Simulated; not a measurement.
# AlPt3N (built on the sites of a database entry of InNi3N): following an unstable mode, part 2 of 3

Which phase does AlPt3N (built on the sites of a database entry of InNi3N) fall into along its unstable mode, and how much energy does it gain?

DFT RPBE, scalar-relativistic, plane waves, PAW.

So far, highest frequency on the path or at a solved wavevector (cm⁻¹): step 2 (the dispersion) 513. Also lowest frequency on the path (cm⁻¹): step 2 -140.

The structure was built from a prototype and need not be the compound's stable phase.

### 4. The mode frozen in, largest atomic shift 0.14 Å

The atoms are moved along the unstable eigenvector, the largest shift by 0.14 Å, with the cell fixed.

The input, input.yaml:

```yaml
crystal:
  lattice:
    - [4.2086436197, 0.0, 0.0]
    - [0.0, 4.2086436197, 0.0]
    - [0.0, 0.0, 4.2086436197]
  atoms:
    - { symbol: Al, position: [0.0, -0.0208716821, -0.0208716821] }
    - { symbol: Pt, position: [0.5, 0.5043190332, -0.004062498] }
    - { symbol: Pt, position: [0.5, -0.004062498, 0.5043190332] }
    - { symbol: Pt, position: [0.0, 0.5043190332, 0.5043190332] }
    - { symbol: "N", position: [0.5, 0.476478182, 0.476478182] }
kpoints:
  mp_grid: { grid: [8, 8, 8] }
hamiltonian:
  xc: rpbe
scf:
  occupations: { method: methfessel_paxton, width: 0.2 }
output:
  forces: true
  stress: true
  eigenvalues: true
```

On the command line:

```
> dft run input.yaml --threads 8 --pin off --max-ram 14336MiB --backend cpu --events-out ev --progress --plain --runs-dir out
```

Numbers of over 12 decimals in the logs are rounded to 6 here.

What it wrote:

```text
[...]
Crystal: 5 atoms, lattice volume = 74.546 Å³
Basis set: ecut = 420 eV, 1419 PW (Γ), exchange–correlation on 60×60×60 points (8 copies of the dense FFT grid, shifted against one another)
Bands: 38, of which v1, the nominal top of the filled ones, is band 31 counted from 1 (30 counted from 0)
Symmetry: 4 space group operations
[...]
k-points: 105 of 512 (time reversal used)
[...]
k-point 0: bands = [... 27 lower, 16.3481, 16.3640, 16.3651, 16.3814, 18.0417, 18.0490, 18.0664, 18.3681, ... 3 higher]
  k-point 1: bands = [... 27 lower, 16.2238, 16.3098, 16.3117, 16.3837, 17.6930, 18.3352, 18.3668, 18.5270, ... 3 higher]
  k-point 2: bands = [... 27 lower, 15.8611, 16.2018, 16.2102, 16.3851, 17.6252, 18.5245, 19.1405, 19.1605, ... 3 higher]
  k-point 104: bands = [... 27 lower, 15.0207, 16.1801, 16.1827, 16.1848, 17.8301, 17.8642, 17.8680, 18.4488, ... 3 higher]
[key lines of the parts left out:]
SCF converged after 7 iterations
Free energy (F): -38534.585136 eV
Fermi energy:    17.156553 eV
P = ⅓ Tr σ = 0.6902 GPa (6.902 kbar)
```

Run time: 2.7 s. Hardware: 8 threads of Arm Neoverse V2, shared host; peak memory 0.52 GiB; 19 s of CPU time.

This step gave:

```yaml
pressure: 0.6902 GPa
energy_from_the_undistorted_cell: -4.918 meV/atom
```

The energy, extrapolated to zero smearing, is -4.92 meV/atom against the undistorted cell.

The run ends at a pressure of 0.69 GPa, with forces up to 0.37 eV/Å.

### 5. Energy along the mode, all amplitudes (two of the runs are shown above)

An imaginary frequency means negative curvature, so the energy should fall and then rise again as anharmonic terms take over.

This step gave:

- depth at the lowest point sampled: 4.918 meV/atom
- largest atomic shift at that point: 0.14 Å

The energy from the parent by largest atomic shift:

| largest atomic shift (Å) | energy from the parent (meV/atom) |
| --- | --- |
| 0.000 | 0 |
| 0.040 | -0.604 |
| 0.080 | -2.18 |
| 0.140 | -4.92 |
| 0.220 | -4.75 |
| 0.320 | 7.72 |

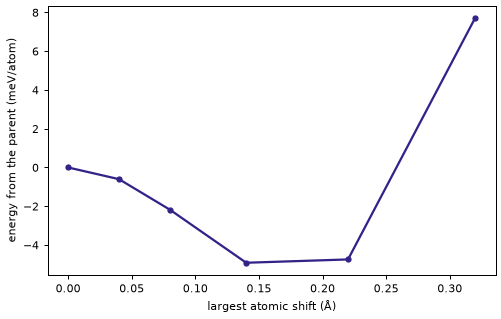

Energy from the parent, plotted against largest atomic shift.

Displacement at unit largest shift by atom:

| atom | x (Å) | y (Å) | z (Å) | size |
| --- | --- | --- | --- | --- |
| Al1 | 0.000 | -0.627 | -0.627 | 0.887 |
| Pt2 | 0.000 | 0.130 | -0.122 | 0.178 |
| Pt3 | 0.000 | -0.122 | 0.130 | 0.178 |
| Pt4 | 0.000 | 0.130 | 0.130 | 0.184 |
| N5 | 0.000 | -0.707 | -0.707 | 1.000 |

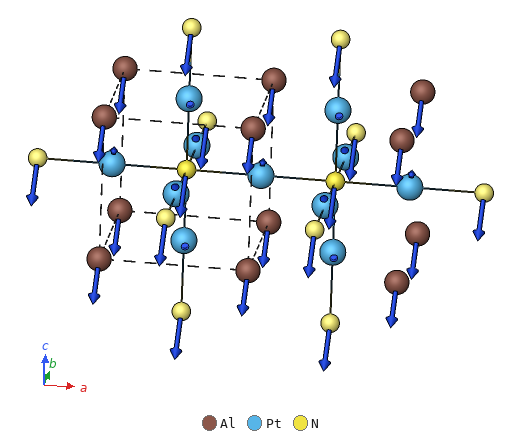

Displacement at unit largest shift as arrows, the longest 1.000 Å. 2×1×1 cells are drawn. Some periodic images of atoms are drawn too.

The lowest of the steps tried is at 0.14 Å, 4.92 meV/atom below the parent; the bottom of the well need not coincide with a step.

### 6. Relaxation from the frozen mode

Starting from the lowest point found, all atoms and the cell are let go, so that strain and other modes of the same symmetry can join in.

input.yaml: that of step 4 with these lines changed.

```diff
@@ -21 +21,6 @@
   eigenvalues: true
+relax:
+  adjacent_minimum: "off"
+  f_tol: 0.002
+  max_steps: 120
+  cell: { stress_tol: 0.03 }
```

What it wrote:

```text
[...]
Crystal: 5 atoms, lattice volume = 74.546 Å³
Basis set: ecut = 420 eV, 1419 PW (Γ), exchange–correlation on 60×60×60 points (8 copies of the dense FFT grid, shifted against one another)
Bands: 38, of which v1, the nominal top of the filled ones, is band 31 counted from 1 (30 counted from 0)
Symmetry: 4 space group operations
[...]
k-points: 105 of 512 (time reversal used)
[...]
SCF iter   1: F=—  HF=-38534.612050 eV  |F-HF|=—  |Δ(HF+E_count)|=         —  Δρ=1.12e-2  dr2=1.19e-1  ethr=1.77e-3  ⟨swp⟩=5.6  Hψ=14485  notcnv=0
[...]
SCF iter   7: F=-38534.585136 eV  HF=-38534.585136 eV  |F-HF|=1.40e-9  |Δ(HF+E_count)|=   4.40e-9  S|Δr|=    0.00e0  Δρ=2.41e-6  dr2=5.52e-9  ethr=1.61e-10  ⟨swp⟩=7.3  Hψ=13414  notcnv=0
SCF 1 converged in 7 iterations: F = -38534.585136 eV  dr2 = 5.52e-9
[...]
relax step   1: F+E_penalty+E_count = -38534.58513574 eV  Δ(F+E_penalty+E_count) = +0.000e0 eV  max|allowed force component| = 3.173e-1 eV/Å  Δτ_max = 0.0000 Å  P = +0.690 GPa  Ω = 74.546 Å³  (7 SCF iters, dr2 threshold 1.00e-7 eV, accepted)
Crystal: 5 atoms, lattice volume = 74.906 Å³
Basis set: ecut = 420 eV, 1421 PW (Γ), exchange–correlation on 60×60×60 points (8 copies of the dense FFT grid, shifted against one another)
[...]
SCF iter   5: F=-38534.613915 eV  HF=-38534.613915 eV  |F-HF|=7.17e-8  |Δ(HF+E_count)|=   1.72e-8  S|Δr|=    0.00e0  Δρ=2.11e-5  dr2=3.84e-7  ethr=8.06e-10  ⟨swp⟩=5.5  Hψ=15959  notcnv=0
SCF 2 converged in 5 iterations: F = -38534.613915 eV  dr2 = 3.84e-7
relax step   2: F+E_penalty+E_count = -38534.61391536 eV  Δ(F+E_penalty+E_count) = -2.878e-2 eV  max|allowed force component| = 1.722e-1 eV/Å  Δτ_max = 0.0447 Å  P = +0.040 GPa  Ω = 74.906 Å³  energy of the carried Pulay correction = -4.132e-4 eV  (5 SCF iters, dr2 threshold 5.00e-7 eV, accepted)
Crystal: 5 atoms, lattice volume = 75.357 Å³
Basis set: ecut = 420 eV, 1447 PW (Γ), exchange–correlation on 60×60×60 points (8 copies of the dense FFT grid, shifted against one another)
[...]
SCF iter   6: F=-38534.665566 eV  HF=-38534.665566 eV  |F-HF|=6.17e-8  |Δ(HF+E_count)|=   6.86e-8  S|Δr|=    0.00e0  Δρ=2.11e-5  dr2=3.47e-7  ethr=8.06e-10  ⟨swp⟩=3.7  Hψ=16191  notcnv=0
SCF 3 converged in 6 iterations: F = -38534.665566 eV  dr2 = 3.47e-7
[...]
relax step   3: F+E_penalty+E_count = -38534.66556629 eV  Δ(F+E_penalty+E_count) = -5.165e-2 eV  max|allowed force component| = 4.696e-1 eV/Å  Δτ_max = 0.1954 Å  P = +2.080 GPa  Ω = 75.357 Å³  energy of the carried Pulay correction = -9.284e-4 eV  (6 SCF iters, dr2 threshold 5.00e-7 eV, accepted)
[... from here on, the SCF cycles and remarks between the steps are left out ...]
relax step   4: F+E_penalty+E_count = -38534.70767881 eV  Δ(F+E_penalty+E_count) = -4.211e-2 eV  max|allowed force component| = 5.452e-1 eV/Å  Δτ_max = 0.0901 Å  P = +0.950 GPa  Ω = 76.796 Å³  energy of the carried Pulay correction = -2.551e-3 eV  (6 SCF iters, dr2 threshold 5.00e-7 eV, accepted)
relax step   5: F+E_penalty+E_count = -38534.78502978 eV  Δ(F+E_penalty+E_count) = -7.735e-2 eV  max|allowed force component| = 5.250e-1 eV/Å  Δτ_max = 0.0972 Å  P = -0.632 GPa  Ω = 79.326 Å³  energy of the carried Pulay correction = -5.331e-3 eV  (7 SCF iters, dr2 threshold 5.00e-7 eV, accepted)
relax step   6: F+E_penalty+E_count = -38534.81812821 eV  Δ(F+E_penalty+E_count) = -3.310e-2 eV  max|allowed force component| = 2.616e-1 eV/Å  Δτ_max = 0.0869 Å  P = -0.095 GPa  Ω = 80.339 Å³  energy of the carried Pulay correction = -6.419e-3 eV  (6 SCF iters, dr2 threshold 5.00e-7 eV, accepted)
relax step   7: F+E_penalty+E_count = -38534.87619845 eV  Δ(F+E_penalty+E_count) = -5.807e-2 eV  max|allowed force component| = 3.553e-1 eV/Å  Δτ_max = 0.0999 Å  P = +0.059 GPa  Ω = 81.843 Å³  energy of the carried Pulay correction = -8.007e-3 eV  (7 SCF iters, dr2 threshold 5.00e-7 eV, accepted)
relax step   8: F+E_penalty+E_count = -38534.95418780 eV  Δ(F+E_penalty+E_count) = -7.799e-2 eV  max|allowed force component| = 3.879e-1 eV/Å  Δτ_max = 0.0864 Å  P = +0.531 GPa  Ω = 82.475 Å³  energy of the carried Pulay correction = -8.667e-3 eV  (6 SCF iters, dr2 threshold 5.00e-7 eV, accepted)
relax step   9: F+E_penalty+E_count = -38534.88703963 eV  Δ(F+E_penalty+E_count) = +6.715e-2 eV  max|allowed force component| = 9.823e-1 eV/Å  Δτ_max = 0.1946 Å  P = -2.406 GPa  Ω = 81.666 Å³  energy of the carried Pulay correction = -7.823e-3 eV  (7 SCF iters, dr2 threshold 5.00e-7 eV, rejected (line search))
relax step  10: F+E_penalty+E_count = -38535.00719639 eV  Δ(F+E_penalty+E_count) = -5.301e-2 eV  max|allowed force component| = 1.940e-1 eV/Å  Δτ_max = 0.0667 Å  P = +0.362 GPa  Ω = 81.853 Å³  energy of the carried Pulay correction = -8.018e-3 eV  (12 SCF iters, accepted)
relax step  11: F+E_penalty+E_count = -38535.01711386 eV  Δ(F+E_penalty+E_count) = -9.917e-3 eV  max|allowed force component| = 2.261e-1 eV/Å  Δτ_max = 0.0797 Å  P = -0.080 GPa  Ω = 80.571 Å³  energy of the carried Pulay correction = -6.666e-3 eV  (6 SCF iters, dr2 threshold 5.00e-7 eV, accepted)
relax step  12: F+E_penalty+E_count = -38535.02113482 eV  Δ(F+E_penalty+E_count) = -4.021e-3 eV  max|allowed force component| = 8.156e-2 eV/Å  Δτ_max = 0.0218 Å  P = +0.632 GPa  Ω = 80.588 Å³  energy of the carried Pulay correction = -6.684e-3 eV  (6 SCF iters, dr2 threshold 5.00e-7 eV, accepted)
relax step  13: F+E_penalty+E_count = -38535.02155103 eV  Δ(F+E_penalty+E_count) = -4.162e-4 eV  max|allowed force component| = 5.992e-2 eV/Å  Δτ_max = 0.0144 Å  P = -0.733 GPa  Ω = 81.300 Å³  energy of the carried Pulay correction = -7.437e-3 eV  (6 SCF iters, dr2 threshold 5.00e-7 eV, accepted)
relax step  14: F+E_penalty+E_count = -38535.02408215 eV  Δ(F+E_penalty+E_count) = -2.531e-3 eV  max|allowed force component| = 7.544e-3 eV/Å  Δτ_max = 0.0039 Å  P = +0.029 GPa  Ω = 81.015 Å³  energy of the carried Pulay correction = -7.136e-3 eV  (5 SCF iters, dr2 threshold 5.00e-7 eV, accepted)
relax step  15: F+E_penalty+E_count = -38535.02408494 eV  Δ(F+E_penalty+E_count) = -2.786e-6 eV  max|allowed force component| = 2.523e-3 eV/Å  Δτ_max = 0.0010 Å  P = +0.010 GPa  Ω = 81.030 Å³  energy of the carried Pulay correction = -7.153e-3 eV  (5 SCF iters, dr2 threshold 8.71e-9 eV, accepted)
[...]
relax step  32: F+E_penalty+E_count = -38535.47852242 eV  Δ(F+E_penalty+E_count) = -3.357e-2 eV  max|allowed force component| = 8.865e-2 eV/Å  Δτ_max = 0.0295 Å  P = -0.419 GPa  Ω = 105.970 Å³  energy of the carried Pulay correction = -2.339e-2 eV  (6 SCF iters, dr2 threshold 5.00e-7 eV, accepted)
relax step  33: F+E_penalty+E_count = -38535.43856115 eV  Δ(F+E_penalty+E_count) = +3.996e-2 eV  max|allowed force component| = 6.660e-1 eV/Å  Δτ_max = 0.0312 Å  P = +0.430 GPa  Ω = 103.819 Å³  energy of the carried Pulay correction = -1.916e-2 eV  (7 SCF iters, dr2 threshold 5.00e-7 eV, rejected (line search))
relax step  34: F+E_penalty+E_count = -38535.44186600 eV  Δ(F+E_penalty+E_count) = +3.666e-2 eV  max|allowed force component| = 8.149e-1 eV/Å  Δτ_max = 0.0288 Å  P = +2.093 GPa  Ω = 104.798 Å³  energy of the carried Pulay correction = -2.097e-2 eV  (11 SCF iters, rejected (line search))
relax step  35: F+E_penalty+E_count = -38535.48435384 eV  Δ(F+E_penalty+E_count) = -5.831e-3 eV  max|allowed force component| = 2.653e-2 eV/Å  Δτ_max = 0.0057 Å  P = -0.119 GPa  Ω = 105.762 Å³  energy of the carried Pulay correction = -2.296e-2 eV  (10 SCF iters, accepted)
relax step  36: F+E_penalty+E_count = -38535.48435607 eV  Δ(F+E_penalty+E_count) = -2.236e-6 eV  max|allowed force component| = 2.066e-2 eV/Å  Δτ_max = 0.0110 Å  P = +0.068 GPa  Ω = 105.875 Å³  energy of the carried Pulay correction = -2.317e-2 eV  (6 SCF iters, dr2 threshold 1.09e-7 eV, accepted)
relax step  37: F+E_penalty+E_count = -38535.48415792 eV  Δ(F+E_penalty+E_count) = +1.982e-4 eV  max|allowed force component| = 5.546e-3 eV/Å  Δτ_max = 0.0041 Å  P = -0.073 GPa  Ω = 106.006 Å³  energy of the carried Pulay correction = -2.342e-2 eV  (5 SCF iters, dr2 threshold 5.59e-8 eV, accepted)
relax step  38: F+E_penalty+E_count = -38535.48442925 eV  Δ(F+E_penalty+E_count) = -2.713e-4 eV  max|allowed force component| = 1.975e-3 eV/Å  Δτ_max = 0.0024 Å  P = +0.003 GPa  Ω = 105.906 Å³  energy of the carried Pulay correction = -2.323e-2 eV  (5 SCF iters, dr2 threshold 5.02e-8 eV, accepted)
relax step  39: F+E_penalty+E_count = -38535.58443205 eV  Δ(F+E_penalty+E_count) = -1.000e-1 eV  max|allowed force component| = 1.577e-2 eV/Å  Δτ_max = 0.0000 Å  P = +1.110 GPa  Ω = 105.906 Å³  stress off target by 3.03e0 GPa  SCF on the basis re-selected at this cell (its energy is not comparable with the rows above)  (9 SCF iters)
relax step  40: F+E_penalty+E_count = -38535.63474334 eV  Δ(F+E_penalty+E_count) = -5.031e-2 eV  max|allowed force component| = 2.640e-2 eV/Å  Δτ_max = 0.0388 Å  P = +0.668 GPa  Ω = 107.746 Å³  energy of the carried Pulay correction = -1.325e-3 eV  (6 SCF iters, dr2 threshold 5.00e-7 eV, accepted)
relax step  41: F+E_penalty+E_count = -38535.65733748 eV  Δ(F+E_penalty+E_count) = -2.259e-2 eV  max|allowed force component| = 6.595e-2 eV/Å  Δτ_max = 0.0354 Å  P = +0.245 GPa  Ω = 109.454 Å³  energy of the carried Pulay correction = -2.524e-3 eV  (6 SCF iters, dr2 threshold 5.00e-7 eV, accepted)
relax step  42: F+E_penalty+E_count = -38535.65993541 eV  Δ(F+E_penalty+E_count) = -2.598e-3 eV  max|allowed force component| = 3.882e-2 eV/Å  Δτ_max = 0.0123 Å  P = +0.003 GPa  Ω = 109.705 Å³  energy of the carried Pulay correction = -2.684e-3 eV  (5 SCF iters, dr2 threshold 5.00e-7 eV, accepted)
relax step  43: F+E_penalty+E_count = -38535.65966738 eV  Δ(F+E_penalty+E_count) = +2.680e-4 eV  max|allowed force component| = 8.456e-2 eV/Å  Δτ_max = 0.0042 Å  P = -0.094 GPa  Ω = 109.876 Å³  energy of the carried Pulay correction = -2.810e-3 eV  (6 SCF iters, dr2 threshold 9.42e-8 eV, rejected (line search))
relax step  44: F+E_penalty+E_count = -38535.66026826 eV  Δ(F+E_penalty+E_count) = -3.329e-4 eV  max|allowed force component| = 3.243e-3 eV/Å  Δτ_max = 0.0036 Å  P = -0.005 GPa  Ω = 109.754 Å³  energy of the carried Pulay correction = -2.721e-3 eV  (8 SCF iters, accepted)
relax step  45: F+E_penalty+E_count = -38535.66027235 eV  Δ(F+E_penalty+E_count) = -4.085e-6 eV  max|allowed force component| = 1.248e-3 eV/Å  Δτ_max = 0.0003 Å  P = -0.006 GPa  Ω = 109.755 Å³  energy of the carried Pulay correction = -2.722e-3 eV  (5 SCF iters, dr2 threshold 2.45e-9 eV, accepted)
relax step  46: F+E_penalty+E_count = -38535.66643739 eV  Δ(F+E_penalty+E_count) = -6.165e-3 eV  max|allowed force component| = 1.335e-3 eV/Å  Δτ_max = 0.0000 Å  P = +0.068 GPa  Ω = 109.755 Å³  stress off target by 1.95e-1 GPa  SCF on the basis re-selected at this cell (its energy is not comparable with the rows above)  (7 SCF iters)
relax step  47: F+E_penalty+E_count = -38535.66653154 eV  Δ(F+E_penalty+E_count) = -9.416e-5 eV  max|allowed force component| = 6.022e-3 eV/Å  Δτ_max = 0.0034 Å  P = +0.009 GPa  Ω = 109.941 Å³  energy of the carried Pulay correction = -1.303e-4 eV  (5 SCF iters, dr2 threshold 9.51e-8 eV, accepted)
relax step  48: F+E_penalty+E_count = -38535.66653086 eV  Δ(F+E_penalty+E_count) = +6.860e-7 eV  max|allowed force component| = 1.429e-3 eV/Å  Δτ_max = 0.0006 Å  P = -0.006 GPa  Ω = 109.948 Å³  energy of the carried Pulay correction = -1.363e-4 eV  (5 SCF iters, dr2 threshold 2.27e-9 eV, accepted)
[...]
SCF iter   6: F=-38535.666657 eV  HF=-38535.666657 eV  |F-HF|=2.91e-11  |Δ(HF+E_count)|=  2.76e-10  S|Δr|=    0.00e0  Δρ=3.64e-8  dr2=1.21e-12  ethr=1.00e-12  ⟨swp⟩=7.2  Hψ=19355  notcnv=0
SCF 49 converged in 6 iterations: F = -38535.666657 eV  dr2 = 1.21e-12
relax step  49: F+E_penalty+E_count = -38535.66665667 eV  Δ(F+E_penalty+E_count) = -1.258e-4 eV  max|allowed force component| = 1.407e-3 eV/Å  Δτ_max = 0.0000 Å  P = -0.006 GPa  Ω = 109.948 Å³  stress off target by 1.45e-2 GPa  SCF on the basis re-selected at this cell (its energy is not comparable with the rows above)  (6 SCF iters)
[...]
SCF converged after 6 iterations
[...]
Free energy (F): -38535.666657 eV
[...]
Internal energy: -38535.664358 eV  (E = F + TS)
E sigma→0 (E₀):  -38535.666082 eV
Entropy (-TS):   -0.002299 eV (-0.460 meV/atom)
Fermi energy:    9.181980 eV
[...]
--- Forces (eV/Å), atoms counted from 1 ---
  atom   1  Al     0.00000000     0.00140699     0.00140699
  atom   2  Pt     0.00000000     0.00027629    -0.00041971
  atom   3  Pt     0.00000000    -0.00041971     0.00027629
  atom   4  Pt    -0.00000000    -0.00124480    -0.00124480
  atom   5  N      0.00000000    -0.00001889    -0.00001889
  max |Σ_I F_I| component: 1.23e-7 eV/Å
--- Stress (GPa, compression-positive) ---
       -0.014546       0.000000       0.000000
        0.000000      -0.001675       0.006172
        0.000000       0.006172      -0.001675
  P = ⅓ Tr σ = -0.0060 GPa (-0.060 kbar)
--- Band table (eV; the first three rows and the last of 105) ---
  k-point 0: bands = [... 27 lower, 8.0069, 8.1125, 8.3745, 8.4848, 9.6567, 11.6174, 12.0981, 13.0381, ... 3 higher]
  k-point 1: bands = [... 27 lower, 8.0216, 8.1174, 8.3315, 8.4665, 9.4884, 11.2417, 12.3427, 13.3406, ... 3 higher]
  k-point 2: bands = [... 27 lower, 8.0127, 8.1239, 8.2591, 8.3906, 8.9614, 11.1754, 12.4087, 13.5918, ... 3 higher]
  k-point 104: bands = [... 27 lower, 8.0797, 8.2588, 8.6193, 8.9996, 9.8677, 10.8119, 11.1791, 12.7109, ... 3 higher]
--- Relaxed structure (44 steps of the walk, 40 accepted, 5 SCFs on fresh bases) ---
  F+E_penalty+E_count = -38535.66665667 eV   max|allowed force component| = 1.407e-3 eV/Å   (the final SCF, on the basis selected at the relaxed cell)
  cell:  # Å, volume = 109.9478 Å³
    - [3.876565, 0, 0]
    - [0, 5.597851, 1.724460]
    - [0, 1.724460, 5.597851]
  atoms:
    - { symbol: Al, position: [0, -0.247276, -0.247276] }
    - { symbol: Pt, position: [0.500000, 0.614026, 0.090452] }
    - { symbol: Pt, position: [0.500000, 0.090452, 0.614026] }
    - { symbol: Pt, position: [0, 0.512908, 0.512908] }
    - { symbol: N, position: [0.500000, 0.490072, 0.490072] }
```

It took 3.3 min on 8 threads; peak memory 0.76 GiB; 25 min of CPU time.

[end of part 2 of 3]

[Logs are printed without paths, hosts, clocks, repeated set-up lines and the standing remarks that a program may print on its own settings, such as how far it seeks lower states.]

[Hosts, paths, dates, database ids (printed as entryN), source tags and the programs' standing remarks are cut or masked in the printed files.]
